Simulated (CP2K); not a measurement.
# C2H4AlNO (SMILES N=C=C[O][AlH2]) at AM1

What is the vertical ionisation energy of C2H4AlNO at AM1? 

The calculation is run with CP2K 2026.2.

2 further runs of the same task are left out: 2 set aside as unsound or not needed.

## Step 1: Starting point

C2H4AlNO: 9 atoms, total charge 0, spin state singlet. SMILES: `N=C=C[O][AlH2]`. The shape comes from GFN2-xTB, which is rough for such elements, and wasn't checked as a minimum. This is one conformer, not always the lowest.

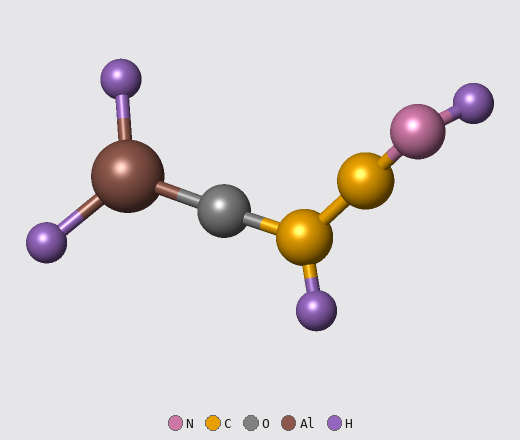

Viewed from a chosen angle; nitrogen pink, carbon amber, oxygen grey, aluminium brown, hydrogen purple.

## Step 2: A single-point energy at AM1

Input file mol.inp:

```
&FORCE_EVAL
  METHOD QUICKSTEP
  &DFT
    &QS
      METHOD AM1
      EPS_DEFAULT 1.0E-10
      &SE
        &COULOMB
          CUTOFF [angstrom] 50
          RC_RANGE [angstrom] 0
        &END COULOMB
        &EXCHANGE
          CUTOFF [angstrom] 50
          RC_RANGE [angstrom] 0
        &END EXCHANGE
      &END SE
    &END QS
    ! cluster boundary conditions
    &POISSON
      PERIODIC NONE
      POISSON_SOLVER ANALYTIC
    &END POISSON
    ! self-consistent field
    &SCF
      SCF_GUESS ATOMIC
      EPS_SCF 1.0E-06
      MAX_SCF 30
      &OT
        MINIMIZER DIIS
        PRECONDITIONER FULL_ALL
      &END OT
      &OUTER_SCF
        EPS_SCF 1.0E-06
        MAX_SCF 8
      &END OUTER_SCF
    &END SCF
    ! extra output
    &PRINT
      &MOMENTS
        PERIODIC F
        REFERENCE COM
        MAX_MOMENT 1
      &END MOMENTS
      &MO_CUBES
        NLUMO 1
        NHOMO -1
        WRITE_CUBE F
      &END MO_CUBES
      &HIRSHFELD OFF
      &END HIRSHFELD
    &END PRINT
  &END DFT
  &SUBSYS
    ! vacuum box
    &CELL
      ABC 16.1 17.1 16.4
      PERIODIC NONE
    &END CELL
    &COORD
      UNIT bohr
      N      1.7236570     4.2176986    -2.4363483
      C      1.4792965     2.0040735    -1.8700163
      C      1.5351568    -0.3036412    -1.0105121
      O     -0.1495529    -1.2652094     0.7035261
      Al    -2.1901548    -2.3306559     2.7914278
      H      0.8476933     4.9351521    -3.9846009
      H      2.9729738    -1.5970264    -1.6769241
      H     -4.7660594    -1.0409556     3.0834850
      H     -1.4530104    -4.6194544     4.3999438
    &END COORD
    &TOPOLOGY
      &CENTER_COORDINATES
      &END CENTER_COORDINATES
    &END TOPOLOGY
  &END SUBSYS
&END FORCE_EVAL

&GLOBAL
  PROJECT_NAME mol
  RUN_TYPE ENERGY
  PRINT_LEVEL MEDIUM
&END GLOBAL
```

Launch:

```
OMP_NUM_THREADS=1 cp2k.psmp -i mol.inp -o mol.out
```

The program printed:

```text
CP2K| version string:                                       CP2K version 2026.2
[...]
 GLOBAL| Method name                                                        CP2K
[...]
 GLOBAL| Run type                                                         ENERGY
[...]
                             - Atoms:                                          9
[...]
                             - Spherical basis functions:                     24
[...]
 Number of electrons:                                                         26
[...]
     1 OT DIIS     0.15E+00    0.0     0.39310343       -26.9648738157 -2.70E+01
[...]
     9 OT DIIS     0.15E+00    0.0     0.00000087       -32.5605993867 -1.19E-09
  *** SCF run converged in     9 steps ***
  Core-core repulsion energy [eV]:                           1613.17394875098580
  Core Hamiltonian energy [eV]:                             -1421.84934996317338
  Two-electron integral energy [eV]:                        -2154.68713459678474
  Electronic energy [eV]:                                   -2499.19291726156598
  Total energy [eV]:                                         -886.01896851057973
  Atomic reference energy [eV]:                               886.93366013642924
  Heat of formation [kcal/mol]:                                21.09329166055558
[...]
 SE_DIPOLE| Moment [Debye]          0.32345539       0.76344479       1.40366458
 SE_DIPOLE| Derivative [a.u.]       0.00000000       0.00000000       0.00000000
 *** WARNING in qs_scf_post_se.F:140 :: Printing of MO cube files not ***
 *** implemented for Semi-Empirical method.                           ***
 ENERGY| Total FORCE_EVAL ( QS ) energy [hartree]            -32.560599386682895
[...]
```

It took 1.3 s on 1 thread of Intel Xeon 6975P-C (Granite Rapids), shared host; peak memory 0.18 GiB.

## Step 3: The doublet cation at the same level

Input file job.inp:

```
&FORCE_EVAL
    METHOD QUICKSTEP
    &DFT
        CHARGE 1
        MULTIPLICITY 2
        SPIN_POLARIZED T
        &QS
            METHOD AM1
            EPS_DEFAULT 1.0E-10
            &SE
                &COULOMB
                    CUTOFF [angstrom] 50
                    RC_RANGE [angstrom] 0
                &END
                &EXCHANGE
                    CUTOFF [angstrom] 50
                    RC_RANGE [angstrom] 0
                &END
            &END
        &END
        ! cluster boundary conditions
        &POISSON
            PERIODIC NONE
            POISSON_SOLVER ANALYTIC
        &END
        ! self-consistent field
        &SCF
            SCF_GUESS ATOMIC
            EPS_SCF 1.0E-06
            MAX_SCF 150
            ADDED_MOS 2
            &DIAGONALIZATION
                ALGORITHM STANDARD
            &END
            &MIXING
                METHOD DIRECT_P_MIXING
                ALPHA 0.4
            &END
        &END
        ! extra output
        &PRINT
            &MOMENTS
                PERIODIC F
                REFERENCE COM
                MAX_MOMENT 1
            &END
            &MO ON
                ENERGIES T
                OCCUPATION_NUMBERS T
                NDIGITS 6
                &EACH
                    QS_SCF 0
                &END
                ADD_LAST NUMERIC
            &END
            &HIRSHFELD OFF
            &END
        &END
    &END
    &SUBSYS
        &CELL
            ABC [angstrom] 16.1 17.1 16.4
            PERIODIC NONE
        &END
        &COORD
            UNIT bohr
            N      1.7236570     4.2176986    -2.4363483
            C      1.4792965     2.0040735    -1.8700163
            C      1.5351568    -0.3036412    -1.0105121
            O     -0.1495529    -1.2652094     0.7035261
            Al    -2.1901548    -2.3306559     2.7914278
            H      0.8476933     4.9351521    -3.9846009
            H      2.9729738    -1.5970264    -1.6769241
            H     -4.7660594    -1.0409556     3.0834850
            H     -1.4530104    -4.6194544     4.3999438
        &END
        &TOPOLOGY
            &CENTER_COORDINATES
            &END
        &END
    &END
&END

&GLOBAL
    PROJECT job
    RUN_TYPE ENERGY
    PRINT_LEVEL MEDIUM
&END
```

Launch:

```
OMP_NUM_THREADS=1 cp2k.psmp -i job.inp > job.out 2>&1
```

The program printed:

```text
CP2K| version string:                                       CP2K version 2026.2
[...]
 GLOBAL| Method name                                                        CP2K
[...]
 GLOBAL| Run type                                                         ENERGY
[...]
                             - Atoms:                                          9
[...]
                             - Spherical basis functions:                     24
[...]
 Number of electrons:                                                         13
[...]
     1 P_Mix/Diag. 0.40E+00    0.0     0.36918445       -25.2141016324 -2.52E+01
[...]
    27 DIIS/Diag.  0.21E-06    0.0     0.00000050       -32.2636646183 -3.72E-12
  *** SCF run converged in    27 steps ***
  Core-core repulsion energy [eV]:                           1613.17394875098580
  Core Hamiltonian energy [eV]:                             -1387.33799349982701
  Two-electron integral energy [eV]:                        -2207.54983559926086
  Electronic energy [eV]:                                   -2491.11291129945721
  Total energy [eV]:                                         -877.93896254847152
  Atomic reference energy [eV]:                               886.93366013642924
  Heat of formation [kcal/mol]:                               207.42267039462493
[...]
 SE_DIPOLE| Moment [Debye]         -1.48761796      -1.90401772       3.77386956
 SE_DIPOLE| Derivative [a.u.]       0.00000000       0.00000000       0.00000000
 ENERGY| Total FORCE_EVAL ( QS ) energy [hartree]            -32.263664618326324
[...]
```

Wall time 0.95 s (1 thread of Intel Xeon 6975P-C (Granite Rapids), shared host); peak memory 0.19 GiB.

## Step 4: Results

Level: AM1.

| quantity | value |
| --- | --- |
| singlet C2H4AlNO: total energy | -32.56060 Eh |
| singlet C2H4AlNO: dipole moment | 1.63 D |
| singlet C2H4AlNO: heat of formation | 21.1 kcal/mol |
| doublet cation: total energy | -32.26366 Eh |
| doublet cation: HOMO energy (highest over α and β) | -14.34 eV |
| doublet cation: LUMO energy (lowest over α and β) | -7.60 eV |
| doublet cation: heat of formation | 207.4 kcal/mol |
| vertical ionisation energy (to the doublet cation) | 8.080 eV |

**Reading.** The vertical ionisation energy comes to 8.08 eV (186 kcal/mol).
